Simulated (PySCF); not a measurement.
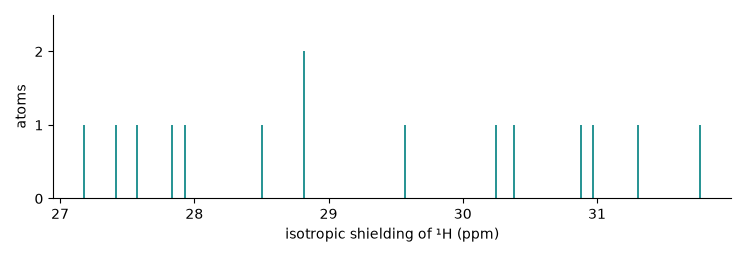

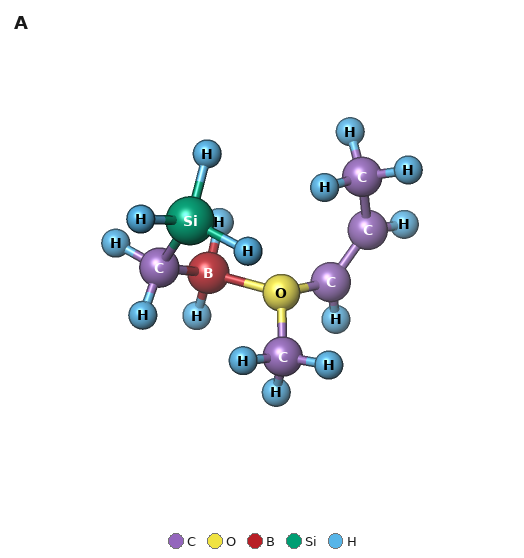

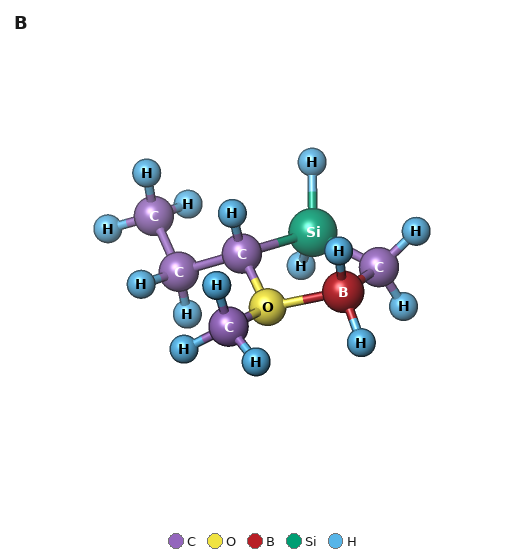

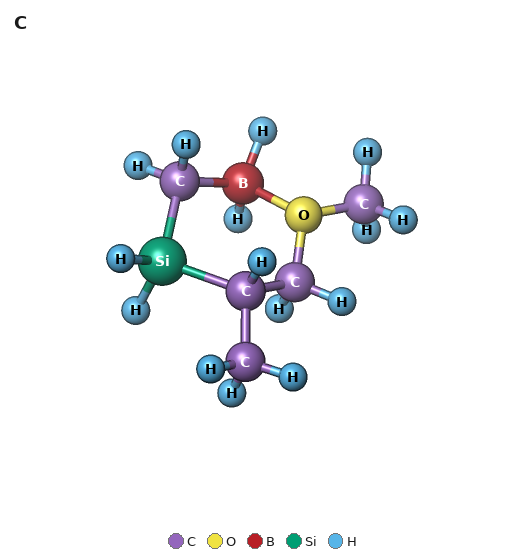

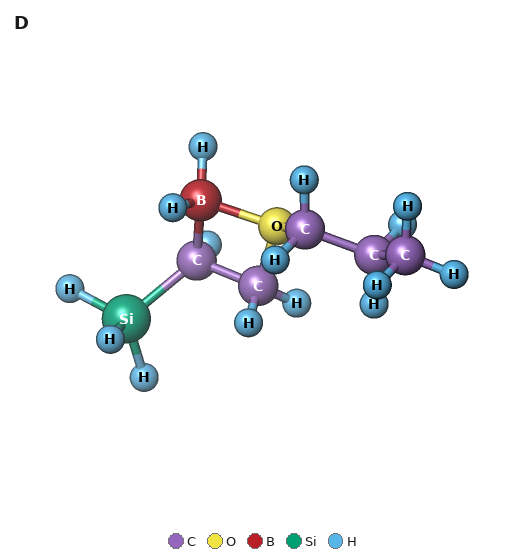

The sticks are computed shieldings of one of the molecules, for one fixed geometry (GFN2-xTB) with near-equal lines merged to their mean. Low shielding means a high chemical shift. Method: GIAO PBE0/pcSseg-1 NMR shielding, non-relativistic, gas phase (PySCF 2.14.0).

Question: Which molecule gives this pattern?

Answer: B, `CC[C@@H]1[SiH2]C[BH2-][O+]1C`. Its 15 H atoms give lines at 27.18, 27.42, 27.57, 27.83, 27.93, 28.51, 28.82 (2 atoms), 29.57, 30.25, 30.38, 30.88, 30.97, 31.31, 31.77 ppm.

The geometry is semi-empirical. Around B, Si such bond lengths and angles can be off by a tenth of an ångström or more and by several degrees, and values that hang on the shape move with them.

Timing: 4 timed runs behind this (PBE0/pcSseg-1 NMR shielding; inputs of 23 atoms) took 82 to 85 s of wall time each, on one thread of Arm Neoverse N1. The hosts were shared with other jobs, which can slow a run.
